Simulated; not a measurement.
# A breaking trace: apex to apex contact, between Cu (111) faces with pyramids, part 6 of 7

Wanted: the geometry, energy and conductance at each step of a pull.

DFT PBE, plane waves, PAW; relaxation of a junction, electrodes held but for their tips (the session's first sound run).

So far, conductance of the junction (G₀): step 3 (transmission between the leads, displacement 0 Å) 0.973; step 5 (displacement 0.3 Å) 0.919; step 7 (displacement 0.6 Å) 0.838; step 9 (displacement 0.9 Å) 0.667; step 11 (displacement 1.2 Å) 0.443.

### 13. Transmission, displacement 1.5 Å

This step: DFT PBE, plane waves, PAW; transmission of a junction between electrodes.

The transmission is computed for this geometry in the same way.

File input.yaml:

```yaml
crystal:
  lattice:
    - [7.7003928471, 0.0, 0.0]
    - [3.8501964236, 6.6687358247, 0.0]
    - [0.0, 0.0, 22.3787417418]
  atoms:
    - { symbol: Cu, position: [0.722222222, 0.722222222, 2.0e-10] }
    - { symbol: Cu, position: [0.722222222, 0.055555556, 2.0e-10] }
    - { symbol: Cu, position: [0.722222222, 0.388888889, 2.0e-10] }
    - { symbol: Cu, position: [0.055555556, 0.722222222, 2.0e-10] }
    - { symbol: Cu, position: [0.0555555557, 0.0555555557, 2.0e-10] }
    - { symbol: Cu, position: [0.0555555557, 0.3888888887, 2.0e-10] }
    - { symbol: Cu, position: [0.388888889, 0.722222222, 2.0e-10] }
    - { symbol: Cu, position: [0.3888888887, 0.0555555557, 2.0e-10] }
    - { symbol: Cu, position: [0.388888889, 0.388888889, 2.0e-10] }
    - { symbol: Cu, position: [0.8333333333, 0.8333333333, 0.0936505507] }
    - { symbol: Cu, position: [0.833333333, 0.166666667, 0.0936505507] }
    - { symbol: Cu, position: [0.833333333, 0.5, 0.0936505507] }
    - { symbol: Cu, position: [0.166666667, 0.833333333, 0.0936505507] }
    - { symbol: Cu, position: [0.1666666667, 0.1666666667, 0.0936505507] }
    - { symbol: Cu, position: [0.166666667, 0.5, 0.0936505507] }
    - { symbol: Cu, position: [0.5, 0.833333333, 0.0936505507] }
    - { symbol: Cu, position: [0.5, 0.166666667, 0.0936505507] }
    - { symbol: Cu, position: [0.5, 0.5, 0.0936505507] }
    - { symbol: Cu, position: [0.9444444443, 0.9444444443, 0.1873011002] }
    - { symbol: Cu, position: [0.944444444, 0.277777778, 0.1873011002] }
    - { symbol: Cu, position: [0.9444444443, 0.6111111113, 0.1873011002] }
    - { symbol: Cu, position: [0.277777778, 0.944444444, 0.1873011002] }
    - { symbol: Cu, position: [0.277777778, 0.277777778, 0.1873011002] }
    - { symbol: Cu, position: [0.277777778, 0.611111111, 0.1873011002] }
    - { symbol: Cu, position: [0.6111111113, 0.9444444443, 0.1873011002] }
    - { symbol: Cu, position: [0.611111111, 0.277777778, 0.1873011002] }
    - { symbol: Cu, position: [0.611111111, 0.611111111, 0.1873011002] }
    - { symbol: Cu, position: [0.3916237978, 0.3916237978, 0.2755554654] }
    - { symbol: Cu, position: [0.7167524045, 0.3916237978, 0.2755554654] }
    - { symbol: Cu, position: [0.3916237978, 0.7167524045, 0.2755554654] }
    - { symbol: Cu, position: [0.5, 0.5, 0.362546062] }
    - { symbol: Cu, position: [0.5, 0.5, 0.5438033875] }
    - { symbol: Cu, position: [0.6083762022, 0.6083762022, 0.630793984] }
    - { symbol: Cu, position: [0.2832475955, 0.6083762022, 0.630793984] }
    - { symbol: Cu, position: [0.6083762022, 0.2832475955, 0.630793984] }
    - { symbol: Cu, position: [0.388888889, 0.388888889, 0.7190483492] }
    - { symbol: Cu, position: [0.388888889, 0.722222222, 0.7190483492] }
    - { symbol: Cu, position: [0.3888888887, 0.0555555557, 0.7190483492] }
    - { symbol: Cu, position: [0.722222222, 0.388888889, 0.7190483492] }
    - { symbol: Cu, position: [0.722222222, 0.722222222, 0.7190483492] }
    - { symbol: Cu, position: [0.722222222, 0.055555556, 0.7190483492] }
    - { symbol: Cu, position: [0.0555555557, 0.3888888887, 0.7190483492] }
    - { symbol: Cu, position: [0.055555556, 0.722222222, 0.7190483492] }
    - { symbol: Cu, position: [0.0555555557, 0.0555555557, 0.7190483492] }
    - { symbol: Cu, position: [0.5, 0.5, 0.8126988987] }
    - { symbol: Cu, position: [0.5, 0.833333333, 0.8126988987] }
    - { symbol: Cu, position: [0.5, 0.166666667, 0.8126988987] }
    - { symbol: Cu, position: [0.833333333, 0.5, 0.8126988987] }
    - { symbol: Cu, position: [0.8333333333, 0.8333333333, 0.8126988987] }
    - { symbol: Cu, position: [0.833333333, 0.166666667, 0.8126988987] }
    - { symbol: Cu, position: [0.166666667, 0.5, 0.8126988987] }
    - { symbol: Cu, position: [0.166666667, 0.833333333, 0.8126988987] }
    - { symbol: Cu, position: [0.1666666667, 0.1666666667, 0.8126988987] }
    - { symbol: Cu, position: [0.611111111, 0.611111111, 0.9063494492] }
    - { symbol: Cu, position: [0.6111111113, 0.9444444443, 0.9063494492] }
    - { symbol: Cu, position: [0.611111111, 0.277777778, 0.9063494492] }
    - { symbol: Cu, position: [0.9444444443, 0.6111111113, 0.9063494492] }
    - { symbol: Cu, position: [0.9444444443, 0.9444444443, 0.9063494492] }
    - { symbol: Cu, position: [0.944444444, 0.277777778, 0.9063494492] }
    - { symbol: Cu, position: [0.277777778, 0.611111111, 0.9063494492] }
    - { symbol: Cu, position: [0.277777778, 0.944444444, 0.9063494492] }
    - { symbol: Cu, position: [0.277777778, 0.277777778, 0.9063494492] }
kpoints:
  mp_grid: { grid: [4, 4, 1] }
scf:
  occupations: { method: fermi_dirac, width: 0.1 }
hamiltonian:
  xc: pbe
output:
  transmission:
    leads: [[53, 0]]
    e_range: [-0.42, 0.42]
    de: 0.035
    kmesh: [4, 4]
  write_potential: true
  write_density: true
  volumetric_format: npy
```

Command:

```bash
dft run input.yaml --threads 16 --pin off --max-ram 61440MiB --backend cuda --events-out ev --progress --plain --runs-dir out --max-vram 78GiB
```

Numbers of over 12 decimals in the logs are rounded to 6 here.

The program printed:

```text
[...]
Crystal: 62 atoms, lattice volume = 1149.191 Å³
Basis set: ecut = 420 eV, 22485 PW (Γ)
Bands: 707, of which v1, the nominal top of the filled ones, is band 589 counted from 1 (588 counted from 0)
Symmetry: 12 space group operations
[...]
k-points: 4 of 16
[...]
transmission: 112 of 112 steps passed
[...]
SCF converged after 11 iterations
[...]
--- Transmission ---
  basis      : 451 plane waves across, 28 finite elements along
  points     : 4, standing for a mesh of 4 x 4
  on the GPU : 4 of these points
[...]
filled         : 23.2 meV over the level at which it is neutral
    channels       : 7.312500e0 a spin
[...]
junction   : crystal 0 to crystal 0, -0.35 to 19.93 Å
    transmission   : 2.533678e-1 a spin
[...]
resistance     : 2.3797e-2 Ω µm² beyond half of each lead's own
```

It took 39 s on 1 × NVIDIA GB200 with 16 threads of Arm Neoverse V2, shared host; peak memory 4.9 GiB.

The conductance is 0.268 G₀. The conductance is 0.61 times that of the last run that gave one. The lead's Hamiltonian steps by 33.5 meV, which the program calls too much for a lead. The largest term of the program's error estimate is 121 %, from the steps of its leads' Hamiltonians or their offsets.

### 14. Relaxation of the scattering region, displacement 1.9 Å

This step: DFT PBE, plane waves, PAW; relaxation of a junction, electrodes held but for their tips.

The electrodes are moved to a displacement of 1.9 Å, starting from the last relaxed geometry, with the added length put in thirds behind each tip atom and into one gap between the tips; the free atoms then relax.

The cell differs from the one that the last finished run ended in (c 22.379 → 22.779 Å).

File input.yaml:

```yaml
crystal:
  lattice:
    - [7.7003928471, 0.0, 0.0]
    - [3.8501964236, 6.6687358247, 0.0]
    - [0.0, 0.0, 22.7787417418]
  atoms:
    - { symbol: Cu, position: [0.722222222, 0.722222222, 0.0] }
    - { symbol: Cu, position: [0.722222222, 0.055555556, 0.0] }
    - { symbol: Cu, position: [0.722222222, 0.388888889, 0.0] }
    - { symbol: Cu, position: [0.055555556, 0.722222222, 0.0] }
    - { symbol: Cu, position: [0.055555556, 0.055555556, 0.0] }
    - { symbol: Cu, position: [0.055555556, 0.388888889, 0.0] }
    - { symbol: Cu, position: [0.388888889, 0.722222222, 0.0] }
    - { symbol: Cu, position: [0.388888889, 0.055555556, 0.0] }
    - { symbol: Cu, position: [0.388888889, 0.388888889, 0.0] }
    - { symbol: Cu, position: [0.833333333, 0.833333333, 0.092006025] }
    - { symbol: Cu, position: [0.833333333, 0.166666667, 0.092006025] }
    - { symbol: Cu, position: [0.833333333, 0.5, 0.092006025] }
    - { symbol: Cu, position: [0.166666667, 0.833333333, 0.092006025] }
    - { symbol: Cu, position: [0.166666667, 0.166666667, 0.092006025] }
    - { symbol: Cu, position: [0.166666667, 0.5, 0.092006025] }
    - { symbol: Cu, position: [0.5, 0.833333333, 0.092006025] }
    - { symbol: Cu, position: [0.5, 0.166666667, 0.092006025] }
    - { symbol: Cu, position: [0.5, 0.5, 0.092006025] }
    - { symbol: Cu, position: [0.944444444, 0.944444444, 0.184012049] }
    - { symbol: Cu, position: [0.944444444, 0.277777778, 0.184012049] }
    - { symbol: Cu, position: [0.944444444, 0.611111111, 0.184012049] }
    - { symbol: Cu, position: [0.277777778, 0.944444444, 0.184012049] }
    - { symbol: Cu, position: [0.277777778, 0.277777778, 0.184012049] }
    - { symbol: Cu, position: [0.277777778, 0.611111111, 0.184012049] }
    - { symbol: Cu, position: [0.611111111, 0.944444444, 0.184012049] }
    - { symbol: Cu, position: [0.611111111, 0.277777778, 0.184012049] }
    - { symbol: Cu, position: [0.611111111, 0.611111111, 0.184012049] }
    - { symbol: Cu, position: [0.391623798, 0.391623798, 0.270716647] }
    - { symbol: Cu, position: [0.716752404, 0.391623798, 0.270716647] }
    - { symbol: Cu, position: [0.391623798, 0.716752404, 0.270716647] }
    - { symbol: Cu, position: [0.5, 0.5, 0.36203308] }
    - { symbol: Cu, position: [0.5, 0.5, 0.545960895] }
    - { symbol: Cu, position: [0.608376202, 0.608376202, 0.637277327] }
    - { symbol: Cu, position: [0.283247596, 0.608376202, 0.637277327] }
    - { symbol: Cu, position: [0.608376202, 0.283247596, 0.637277327] }
    - { symbol: Cu, position: [0.388888889, 0.388888889, 0.723981926] }
    - { symbol: Cu, position: [0.388888889, 0.722222222, 0.723981926] }
    - { symbol: Cu, position: [0.388888889, 0.055555556, 0.723981926] }
    - { symbol: Cu, position: [0.722222222, 0.388888889, 0.723981926] }
    - { symbol: Cu, position: [0.722222222, 0.722222222, 0.723981926] }
    - { symbol: Cu, position: [0.722222222, 0.055555556, 0.723981926] }
    - { symbol: Cu, position: [0.055555556, 0.388888889, 0.723981926] }
    - { symbol: Cu, position: [0.055555556, 0.722222222, 0.723981926] }
    - { symbol: Cu, position: [0.055555556, 0.055555556, 0.723981926] }
    - { symbol: Cu, position: [0.5, 0.5, 0.81598795] }
    - { symbol: Cu, position: [0.5, 0.833333333, 0.81598795] }
    - { symbol: Cu, position: [0.5, 0.166666667, 0.81598795] }
    - { symbol: Cu, position: [0.833333333, 0.5, 0.81598795] }
    - { symbol: Cu, position: [0.833333333, 0.833333333, 0.81598795] }
    - { symbol: Cu, position: [0.833333333, 0.166666667, 0.81598795] }
    - { symbol: Cu, position: [0.166666667, 0.5, 0.81598795] }
    - { symbol: Cu, position: [0.166666667, 0.833333333, 0.81598795] }
    - { symbol: Cu, position: [0.166666667, 0.166666667, 0.81598795] }
    - { symbol: Cu, position: [0.611111111, 0.611111111, 0.907993975] }
    - { symbol: Cu, position: [0.611111111, 0.944444444, 0.907993975] }
    - { symbol: Cu, position: [0.611111111, 0.277777778, 0.907993975] }
    - { symbol: Cu, position: [0.944444444, 0.611111111, 0.907993975] }
    - { symbol: Cu, position: [0.944444444, 0.944444444, 0.907993975] }
    - { symbol: Cu, position: [0.944444444, 0.277777778, 0.907993975] }
    - { symbol: Cu, position: [0.277777778, 0.611111111, 0.907993975] }
    - { symbol: Cu, position: [0.277777778, 0.944444444, 0.907993975] }
    - { symbol: Cu, position: [0.277777778, 0.277777778, 0.907993975] }
kpoints:
  mp_grid: { grid: [2, 2, 1] }
scf:
  occupations: { method: fermi_dirac, width: 0.1 }
hamiltonian:
  xc: pbe
relax:
  constraints:
    - { sites: [0, 1, 2, 3, 4, 5, 6, 7, 8, 9, 10, 11, 12, 13, 14, 15, 16, 17, 18, 19, 20, 21, 22, 23, 24, 25, 26, 35, 36, 37, 38, 39, 40, 41, 42, 43, 44, 45, 46, 47, 48, 49, 50, 51, 52, 53, 54, 55, 56, 57, 58, 59, 60, 61] }
  f_tol: 0.05
  max_steps: 45
```

The program printed:

```text
[...]
Crystal: 62 atoms, lattice volume = 1169.731 Å³
Basis set: ecut = 420 eV, 22763 PW (Γ), exchange–correlation on 108×108×320 points (8 copies of the dense FFT grid, shifted against one another)
Bands: 707, of which v1, the nominal top of the filled ones, is band 589 counted from 1 (588 counted from 0)
Symmetry: 12 space group operations
[...]
k-points: 2 of 4
[...]
- { symbol: Cu, position: [0.388889, 0.388889, -4.8387099770501085e-11] }
    - { symbol: Cu, position: [0.833333, 0.833333, 0.092006] }
    - { symbol: Cu, position: [0.833333, 0.166667, 0.092006] }
    - { symbol: Cu, position: [0.833333, 0.500000, 0.092006] }
    - { symbol: Cu, position: [0.166667, 0.833333, 0.092006] }
[...]
- { symbol: Cu, position: [0.944444, 0.277778, 0.907994] }
    - { symbol: Cu, position: [0.277778, 0.611111, 0.907994] }
    - { symbol: Cu, position: [0.277778, 0.944444, 0.907994] }
    - { symbol: Cu, position: [0.277778, 0.277778, 0.907994] }
[key lines of the parts left out:]
SCF converged after 5 iterations
```

The job ended after 3.7 s (1 × NVIDIA GB200 with 16 threads; peak memory 1.5 GiB; 8.4 s of CPU time).

The largest force component on a free atom ends at 0.041 eV/Å, under the limit of 0.05. The apex atoms end 4.49 Å apart.

### 15. Transmission between the leads, displacement 1.9 Å

This step: DFT PBE, plane waves, PAW; transmission of a junction between electrodes.

The transmission is computed for this geometry in the same way.

File input.yaml:

```yaml
crystal:
  lattice:
    - [7.7003928471, 0.0, 0.0]
    - [3.8501964236, 6.6687358247, 0.0]
    - [0.0, 0.0, 22.7787417418]
  atoms:
    - { symbol: Cu, position: [0.722222222, 0.722222222, 0.0] }
    - { symbol: Cu, position: [0.722222222, 0.055555556, 0.0] }
    - { symbol: Cu, position: [0.722222222, 0.388888889, 0.0] }
    - { symbol: Cu, position: [0.055555556, 0.722222222, 0.0] }
    - { symbol: Cu, position: [0.0555555557, 0.0555555557, 0.0] }
    - { symbol: Cu, position: [0.0555555557, 0.3888888887, 0.0] }
    - { symbol: Cu, position: [0.388888889, 0.722222222, 0.0] }
    - { symbol: Cu, position: [0.3888888887, 0.0555555557, 0.0] }
    - { symbol: Cu, position: [0.388888889, 0.388888889, 0.0] }
    - { symbol: Cu, position: [0.8333333333, 0.8333333333, 0.092006025] }
    - { symbol: Cu, position: [0.833333333, 0.166666667, 0.092006025] }
    - { symbol: Cu, position: [0.833333333, 0.5, 0.092006025] }
    - { symbol: Cu, position: [0.166666667, 0.833333333, 0.092006025] }
    - { symbol: Cu, position: [0.1666666667, 0.1666666667, 0.092006025] }
    - { symbol: Cu, position: [0.166666667, 0.5, 0.092006025] }
    - { symbol: Cu, position: [0.5, 0.833333333, 0.092006025] }
    - { symbol: Cu, position: [0.5, 0.166666667, 0.092006025] }
    - { symbol: Cu, position: [0.5, 0.5, 0.092006025] }
    - { symbol: Cu, position: [0.9444444443, 0.9444444443, 0.184012049] }
    - { symbol: Cu, position: [0.944444444, 0.277777778, 0.184012049] }
    - { symbol: Cu, position: [0.9444444443, 0.6111111113, 0.184012049] }
    - { symbol: Cu, position: [0.277777778, 0.944444444, 0.184012049] }
    - { symbol: Cu, position: [0.277777778, 0.277777778, 0.184012049] }
    - { symbol: Cu, position: [0.277777778, 0.611111111, 0.184012049] }
    - { symbol: Cu, position: [0.6111111113, 0.9444444443, 0.184012049] }
    - { symbol: Cu, position: [0.611111111, 0.277777778, 0.184012049] }
    - { symbol: Cu, position: [0.611111111, 0.611111111, 0.184012049] }
    - { symbol: Cu, position: [0.3913692005, 0.3913692005, 0.2705178572] }
    - { symbol: Cu, position: [0.7172615989, 0.3913692005, 0.2705178572] }
    - { symbol: Cu, position: [0.3913692005, 0.7172615989, 0.2705178572] }
    - { symbol: Cu, position: [0.5, 0.5, 0.3554483343] }
    - { symbol: Cu, position: [0.5, 0.5, 0.5525456406] }
    - { symbol: Cu, position: [0.6086307995, 0.6086307995, 0.6374761177] }
    - { symbol: Cu, position: [0.2827384011, 0.6086307995, 0.6374761177] }
    - { symbol: Cu, position: [0.6086307995, 0.2827384011, 0.6374761177] }
    - { symbol: Cu, position: [0.388888889, 0.388888889, 0.723981926] }
    - { symbol: Cu, position: [0.388888889, 0.722222222, 0.723981926] }
    - { symbol: Cu, position: [0.3888888887, 0.0555555557, 0.723981926] }
    - { symbol: Cu, position: [0.722222222, 0.388888889, 0.723981926] }
    - { symbol: Cu, position: [0.722222222, 0.722222222, 0.723981926] }
    - { symbol: Cu, position: [0.722222222, 0.055555556, 0.723981926] }
    - { symbol: Cu, position: [0.0555555557, 0.3888888887, 0.723981926] }
    - { symbol: Cu, position: [0.055555556, 0.722222222, 0.723981926] }
    - { symbol: Cu, position: [0.0555555557, 0.0555555557, 0.723981926] }
    - { symbol: Cu, position: [0.5, 0.5, 0.81598795] }
    - { symbol: Cu, position: [0.5, 0.833333333, 0.81598795] }
    - { symbol: Cu, position: [0.5, 0.166666667, 0.81598795] }
    - { symbol: Cu, position: [0.833333333, 0.5, 0.81598795] }
    - { symbol: Cu, position: [0.8333333333, 0.8333333333, 0.81598795] }
    - { symbol: Cu, position: [0.833333333, 0.166666667, 0.81598795] }
    - { symbol: Cu, position: [0.166666667, 0.5, 0.81598795] }
    - { symbol: Cu, position: [0.166666667, 0.833333333, 0.81598795] }
    - { symbol: Cu, position: [0.1666666667, 0.1666666667, 0.81598795] }
    - { symbol: Cu, position: [0.611111111, 0.611111111, 0.907993975] }
    - { symbol: Cu, position: [0.6111111113, 0.9444444443, 0.907993975] }
    - { symbol: Cu, position: [0.611111111, 0.277777778, 0.907993975] }
    - { symbol: Cu, position: [0.9444444443, 0.6111111113, 0.907993975] }
    - { symbol: Cu, position: [0.9444444443, 0.9444444443, 0.907993975] }
    - { symbol: Cu, position: [0.944444444, 0.277777778, 0.907993975] }
    - { symbol: Cu, position: [0.277777778, 0.611111111, 0.907993975] }
    - { symbol: Cu, position: [0.277777778, 0.944444444, 0.907993975] }
    - { symbol: Cu, position: [0.277777778, 0.277777778, 0.907993975] }
kpoints:
  mp_grid: { grid: [4, 4, 1] }
scf:
  occupations: { method: fermi_dirac, width: 0.1 }
hamiltonian:
  xc: pbe
output:
  transmission:
    leads: [[53, 0]]
    e_range: [-0.42, 0.42]
    de: 0.035
    kmesh: [4, 4]
  write_potential: true
  write_density: true
  volumetric_format: npy
```

The program printed:

```text
[...]
Crystal: 62 atoms, lattice volume = 1169.731 Å³
Basis set: ecut = 420 eV, 22763 PW (Γ)
Bands: 707, of which v1, the nominal top of the filled ones, is band 589 counted from 1 (588 counted from 0)
Symmetry: 12 space group operations
[...]
k-points: 4 of 16
[...]
transmission: 116 of 116 steps passed
[...]
SCF converged after 11 iterations
[...]
--- Transmission ---
  basis      : 451 plane waves across, 29 finite elements along
  points     : 4, standing for a mesh of 4 x 4
  on the GPU : 4 of these points
[...]
filled         : 23.2 meV over the level at which it is neutral
    channels       : 7.312500e0 a spin
[...]
junction   : crystal 0 to crystal 0, -0.35 to 20.33 Å
    transmission   : 1.226138e-1 a spin
[...]
resistance     : 4.9713e-2 Ω µm² beyond half of each lead's own
```

Elapsed: 35 s, on 1 × NVIDIA GB200 with 16 threads; peak memory 4.9 GiB.

Transmission, one spin against energy, zero at the Fermi level:

```csv
energy (eV),"transmission, one spin"
-0.420,0.118
-0.350,0.137
-0.280,0.166
-0.210,0.209
-0.175,0.247
-0.140,0.335
-0.105,0.168
-0.035,0.126
0.000,0.123
0.035,0.127
0.105,0.137
0.175,0.149
0.210,0.153
0.280,0.163
0.350,0.174
0.420,0.184
```

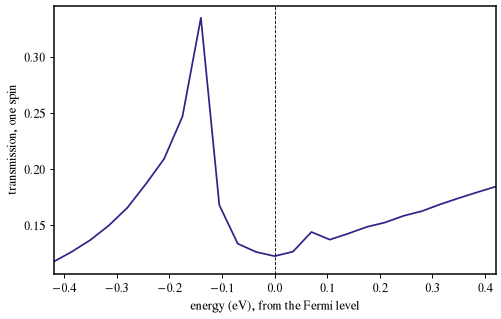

Transmission, one spin, plotted against energy.

The conductance is 0.131 G₀. The conductance is 0.49 times that of the last run that gave one. The lead's Hamiltonian steps by 34.3 meV, which the program calls too much for a lead. The largest term of the program's error estimate is 36 %, from the steps of its leads' Hamiltonians or their offsets.

(Part 6 of 7 ends here.)

[Logs are printed without paths, hosts, clocks, repeated set-up lines and the standing remarks that a program may print on its own settings, such as how far it seeks lower states.]

[Hosts, paths, dates, database ids (printed as entryN), source tags and the programs' standing remarks are cut or masked in the printed files.]
